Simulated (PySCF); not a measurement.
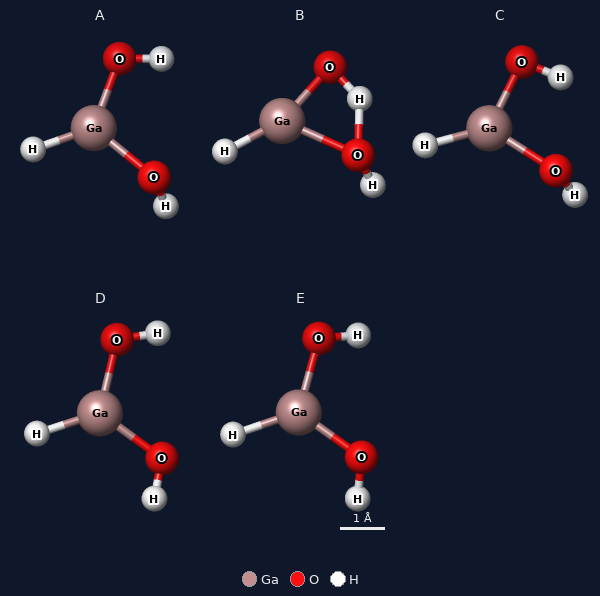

5 geometries from one relaxation of GaH$_{3}$O$_{2}$ (started from a transition state, displaced along its imaginary mode), in shuffled order. The picture is a ball-and-stick view, seen at a tilt.

Level of theory: RKS PBE0-D4/def2-TZVP, density fitting in PySCF 2.14.0. 

Q: Put them in the order of the run, from the start to the converged end.

A: B, C, A, E, D. They are steps 0, 3, 7, 14, 29, at +37.4 kcal/mol, +10.5 kcal/mol, +5.74 kcal/mol, +3.36 kcal/mol relative to the last. The energy falls by 37.4 kcal/mol in 29 geometry steps. The atom that moves furthest after the best rigid fit is an H atom (1.15 Å). Largest moves by element: H 1.15 Å, O 0.55 Å, Ga 0.46 Å. Among the contacts that change: H–O 1.375 → 2.932 Å, Ga–O 1.953 → 1.786 Å, H–O 1.047 → 0.960 Å, Ga–O 1.733 → 1.777 Å. Bond angles that change, for instance: O–Ga–H 160.1° → 121.7°, O–Ga–O 75.3° → 112.6°, Ga–O–H 80.9° → 112.6°. Groups turn about Ga–O by about 70°.

Timing: the PBE0-D4/def2-TZVP run behind this (6 atoms in its input) took 1.8 min (wall time) on 4 threads of Intel Xeon Platinum 8581C. The host was shared with other jobs, which can slow a run.
